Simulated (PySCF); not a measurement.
**Excited-state calculation, with input and output: C5H2F2N2**

The run: excited-state calculation of C5H2F2N2. Method and program: TDDFT CAM-B3LYP/def2-SVPD, vertical, gas phase, core orbitals frozen in the response (PySCF 2.14.0).

The geometry comes from this level: GFN2-xTB. It belongs to a series of runs on one base structure; here: CAM-B3LYP/def2-SVPD; 3 states.

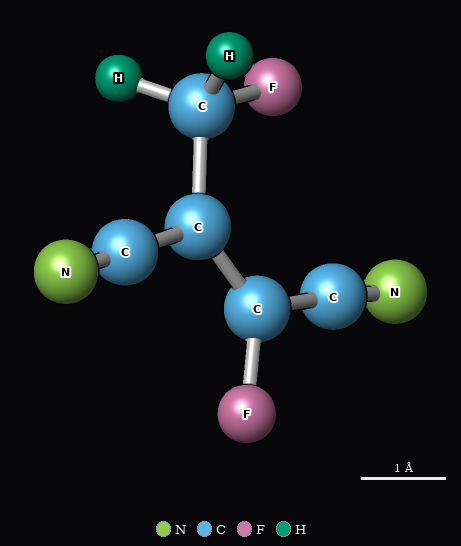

**Figure 1.** The structure as given in the input (ball-and-stick view, seen at a tilt).

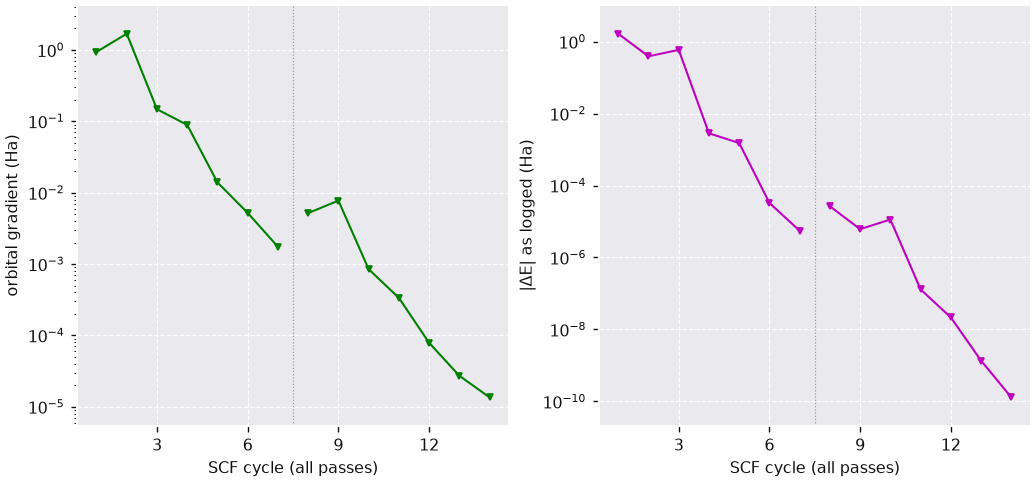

**Figure 2.** Convergence of the self-consistent field: orbital gradient and size of the energy change against the SCF cycle. The dotted line marks the change from a coarse to the final integration grid. The first 7 cycles use a coarse grid, the final grid takes over at cycle 8, and the field converges after 14 cycles in all.

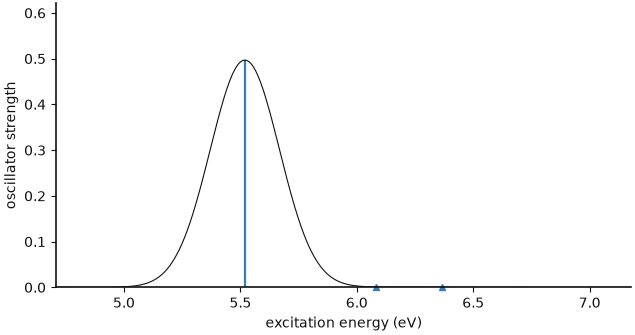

**Figure 3.** Computed excitations as sticks (degenerate states added up, dark ones marked on the axis), with a Gaussian envelope of 0.35 eV full width at half maximum, scaled to the tallest. Of the 3 states the lowest lies at 5.52 eV (f = 0.497); the strongest line is at 5.52 eV, or 225 nm (f = 0.497).

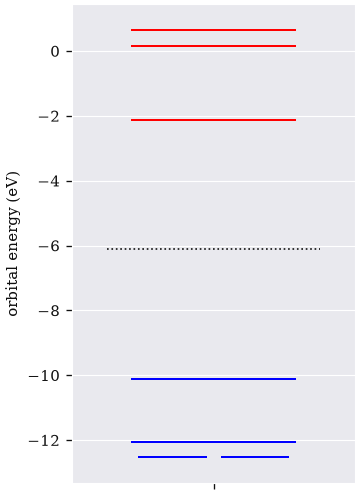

**Figure 4.** Orbital energies near the frontier; the dotted line parts filled from empty levels, and levels within 0.02 eV of each other stand side by side. Highest filled −10.11 eV, lowest empty −2.12 eV, 7.99 eV apart.

The input that produced these results follows, with the program's output.

**Input file**
```
{"job": {"kind": "uv", "xc": "CAM-B3LYP", "basis": "def2-SVPD", "nstates": 3, "ntriplets": 5, "tda": false}, "charge": 0, "multiplicity": 1}
N      2.981721    -0.853286    -0.439404
C      2.058877    -0.188051    -0.315124
C      0.961203     0.699218    -0.170704
F      1.295898     1.994354    -0.259766
C     -0.323852     0.350291     0.038152
C     -1.314752     1.354253     0.162164
N     -2.123401     2.158040     0.263467
C     -0.829466    -1.058332     0.156539
F      0.164921    -1.979711     0.029107
H     -1.569440    -1.262175    -0.629605
H     -1.296284    -1.211931     1.139210
```

The first line tells a small driver script what to run in PySCF; the rest is the geometry in Å.

Launched with:
```bash
OMP_NUM_THREADS=1 python <driver script> task.json out
```

**Log**
```
coarse grid: 10968 points
cycle   1  E = -500.0107019888  dE =  1.654e+00  |g| = 9.381e-01  |ddm| = 5.477e+00
cycle   2  E = -499.6215032579  dE =  3.892e-01  |g| = 1.689e+00  |ddm| = 3.157e+00
cycle   3  E = -500.2089699832  dE = -5.875e-01  |g| = 1.477e-01  |ddm| = 2.225e+00
cycle   4  E = -500.2118009165  dE = -2.831e-03  |g| = 8.903e-02  |ddm| = 2.435e-01
cycle   5  E = -500.2133182996  dE = -1.517e-03  |g| = 1.393e-02  |ddm| = 1.178e-01
cycle   6  E = -500.2133511666  dE = -3.287e-05  |g| = 5.208e-03  |ddm| = 2.371e-02
cycle   7  E = -500.2133566987  dE = -5.532e-06  |g| = 1.745e-03  |ddm| = 1.067e-02
final grid: 111976 points
cycle   8  E = -500.2909592334  dE = -2.650e-05  |g| = 5.170e-03  |ddm| = 8.384e-02
cycle   9  E = -500.2909531081  dE =  6.125e-06  |g| = 7.750e-03  |ddm| = 1.495e-02
cycle  10  E = -500.2909644530  dE = -1.134e-05  |g| = 8.469e-04  |ddm| = 8.132e-03
cycle  11  E = -500.2909645827  dE = -1.296e-07  |g| = 3.356e-04  |ddm| = 1.268e-03
cycle  12  E = -500.2909646042  dE = -2.154e-08  |g| = 7.879e-05  |ddm| = 4.984e-04
cycle  13  E = -500.2909646056  dE = -1.357e-09  |g| = 2.716e-05  |ddm| = 1.501e-04
cycle  14  E = -500.2909646057  dE = -1.299e-10  |g| = 1.356e-05  |ddm| = 5.457e-05
converged SCF energy = -500.2909646057

Static polarisability (au): isotropic 71.966, principal 43.872 62.973 109.054

Singlet excitations
state   eV       nm        f      main configurations
  1   5.5193    224.6   0.49680   H->L 0.95
  2   6.0806    203.9   0.00039   H-1->L 0.89
  3   6.3675    194.7   0.00023   H->L+1 0.85

Triplet excitations (Tamm-Dancoff, eV): 3.1056 5.7048 5.7965 6.0485 6.1351
```

**Key numbers**

- outcome: converged
- total energy: −500.290965 hartree
- HOMO: −10.11 eV
- LUMO: −2.12 eV
- dipole moment: 2.19 D
- mean polarisability: 71.97 a.u.
- lowest singlet excitation: 5.52 eV
- hardware: 1 CPU thread, shared host
- wall time: 33 s
- peak memory: 0.94 GiB

**Notes**

Settings chosen away from the usual ones: CAM-B3LYP/def2-SVPD; 3 states.

Hardware used: one thread of Arm Neoverse V1. The machine was shared with other jobs.
